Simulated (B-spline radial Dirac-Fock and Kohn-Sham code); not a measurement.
Astatine (Z = 85). Method: a Dirac–Hartree–Slater potential of the neutral atom, no hole, surface-current nucleus (computed with a B-spline radial code).

Predict the main features of the following plot. Internal conversion coefficients by shell for magnetic multipoles at a transition energy of 1970 keV (K and L shells).

The shells shown sum to 0.00376 (M1), 0.00896 (M2), 0.0148 (M3), 0.0227 (M4), 0.0336 (M5). The largest bar is K for M1, K for M2, K for M3, K for M4, K for M5.

Here it is:

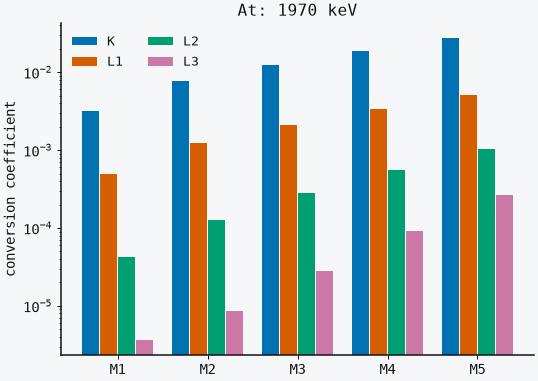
